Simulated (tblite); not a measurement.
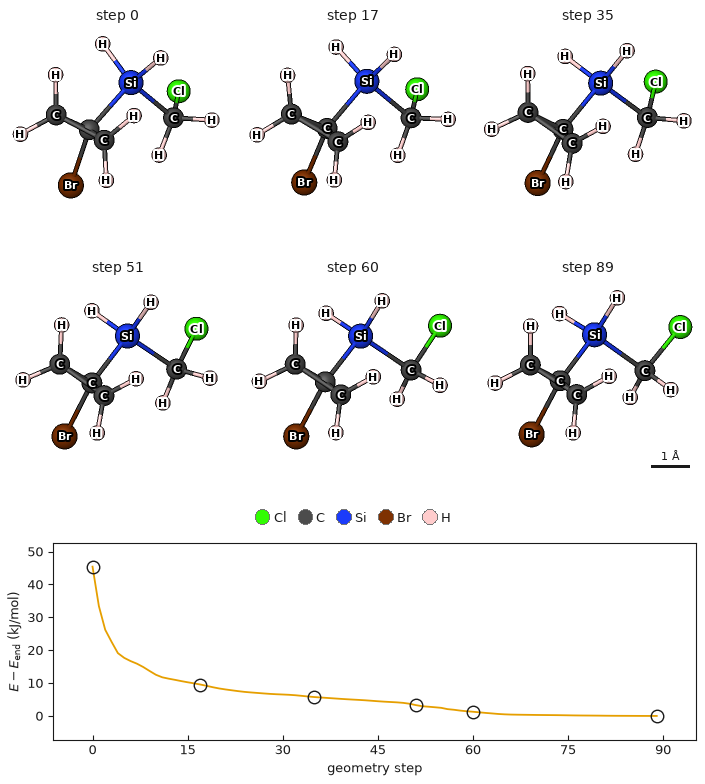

Frames of a relaxation of C$_{4}$H$_{8}$BrClSi, marked on the history of the run. A ball-and-stick model, seen from a free direction.

All numbers below come from tblite 0.8.0, GFN2-xTB geometry optimisation, gas phase. 

Q: What happens along the run?

A: Over 89 geometry steps the energy falls by 45.4 kJ/mol. The Cl atom moves most after the best rigid fit: 1.15 Å. Largest moves by element: Cl 1.15 Å, H 0.77 Å, Si 0.28 Å, Br 0.28 Å, C 0.17 Å. Among the contacts that change: C–Si 1.856 → 1.907 Å, C–H 1.127 → 1.080 Å, C–C 1.531 → 1.498 Å, Br–C 1.925 → 1.955 Å. Bond angles that change, for instance: Si–C–C 111.7° → 123.3°, C–C–H 111.5° → 118.5°, H–Si–H 107.0° → 113.4°. Among other motions, torsion angles change about C–Si by about 50°. From step 0 to 17: an H atom moves most (0.24 Å), energy −35.9 kJ/mol. From step 17 to 35: an H atom moves most (0.32 Å), energy −3.82 kJ/mol. From step 35 to 51: the Cl atom moves most (0.36 Å), energy −2.45 kJ/mol. From step 51 to 60: the Cl atom moves most (0.34 Å), energy −2.02 kJ/mol. From step 60 to 89: the Cl atom moves most (0.21 Å), energy −1.28 kJ/mol.

```tsv
step	E − E(0), kJ/mol
0	0.00
1	-11.99
2	-19.20
3	-22.86
4	-26.31
5	-27.75
6	-28.72
7	-29.52
8	-30.54
9	-31.74
10	-32.89
14	-34.82
18	-36.26
22	-37.62
27	-38.57
31	-38.98
35	-39.67
39	-40.20
43	-40.66
47	-41.18
52	-42.46
56	-43.35
60	-44.14
64	-44.82
68	-45.06
72	-45.16
77	-45.28
81	-45.35
85	-45.39
89	-45.42
```

Cost: the GFN2-xTB geometry optimisation behind this (15 atoms in its input) took 1.2 s of wall time on one thread of Arm Neoverse N1, with a peak memory of 0.18 GiB. The host was shared with other jobs.
